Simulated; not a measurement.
C wire along [111], 14 atoms a period, H-terminated: electronic bands.

Method: DFT PBE, plane waves, PAW; bands of a perfect wire; PAW set soft_1. Settings: cutoff 420 eV, 1×1×13 k-mesh, Fermi-Dirac occupations, smearing width 0.05 eV, PAW set soft 1. The program's warnings: xc potential rough in thin density.

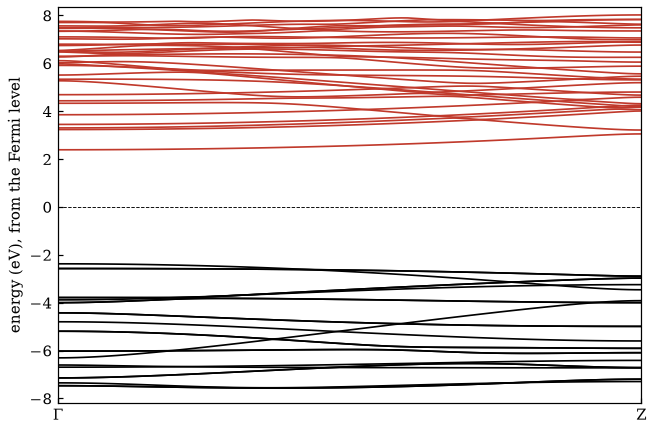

Electronic bands along the path; lines of filled and empty bands in two colours.

Question: Read off the main features.

The 74 valence electrons fill 37 bands exactly, which allows a gap. The path shows a direct gap of 4.76 eV (valence top at Γ, conduction bottom at Γ).

The electronic bands at the labelled points (eV, zero at the Fermi level; v1 is the highest filled band, c1 the lowest empty one):

```
point     v4     v3     v2     v1    c1    c2    c3    c4
    Γ  -3.78  -2.57  -2.57  -2.38  2.39  3.23  3.30  3.45
    Z  -2.97  -2.97  -2.89  -2.89  3.05  3.21  4.01  4.06
```

Cost of the run (SCF, bands and DOS, PBE, H9C7, 32 atoms, k-mesh 1×1×13, cutoff 420 eV): 70 s of wall time on 4 threads of Arm Neoverse V2, shared host.

[Logs are printed without paths, hosts, clocks, repeated set-up lines and the standing remarks that a program may print on its own settings, such as how far it seeks lower states.]

[Hosts, paths, dates, database ids (printed as entryN), source tags and the programs' standing remarks are cut or masked in the printed files.]
